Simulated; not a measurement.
# Bands of 1T-ZnBr₂ monolayer along high-symmetry lines

1T-ZnBr₂ monolayer, a = 3.743 Å in the plane. The bands below were taken from a PBE calculation by the program (a plane-wave cutoff of 420 eV and 18 × 18 × 1 k-points). Zero is the top of the valence band.

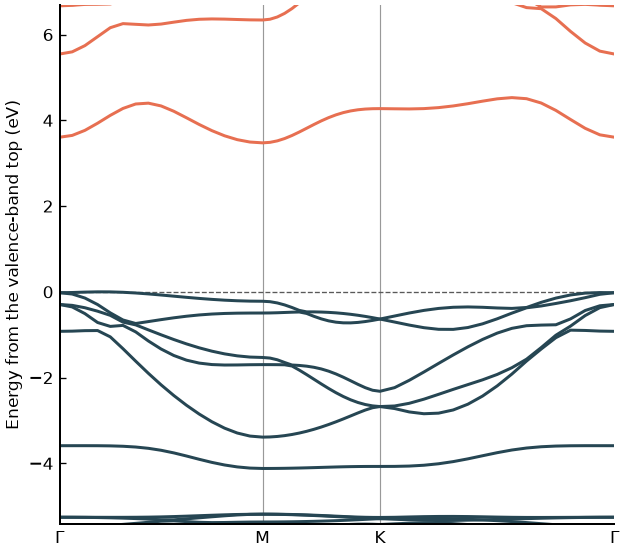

## Read from the plot

1. Where on the path is the highest filled state?
2. Where is the bottom of the conduction band?
3. Is the gap on this path direct, and how large is it?

## Answers

1. Between Γ and M (about 19 % of the way from Γ).
2. At M.
3. Indirect, 3.47 eV; the smallest vertical gap is 3.63 eV.

PBE as a rule gives too small a gap, so the measured one is probably larger. Spin–orbit coupling isn't included.

Cost of the run (SCF, bands and DOS, PBE-D3(BJ), ZnBr2, 3 atoms, k-mesh 18×18×1, cutoff 420 eV): 20 s of wall time on 2 threads of Intel Xeon at 2.70GHz, shared host.
